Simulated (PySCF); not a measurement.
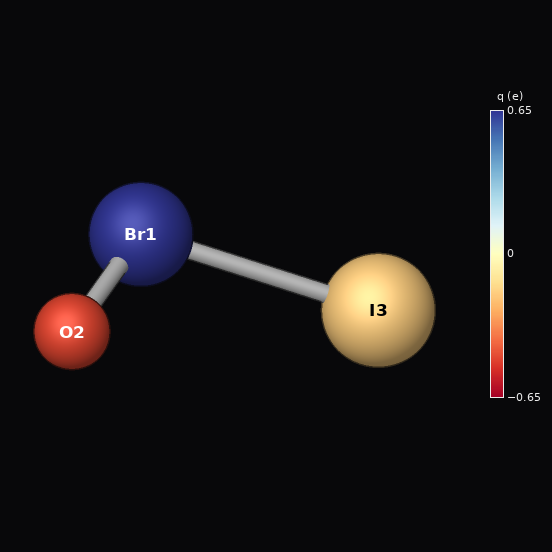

Atoms are coloured by their atomic polar tensor charges. The geometry was computed by an optimisation with PBE0/def2-TZVP with core potentials. Level of theory: RKS-based PBE0, Br def2-TZVP, O def2-TZVP, I def2-TZVP with ECP28; scalar-relativistic core potentials; density fitting (PySCF 2.14.0).

Give the atomic polar tensor charges atom by atom.

| atom | value (e) |
| --- | --- |
| Br1 | 0.65 |
| O2 | −0.47 |
| I3 | −0.18 |

Timing: the PySCF run behind this (3 atoms in its input) took 35 s of wall time on 4 threads (processor not recorded).
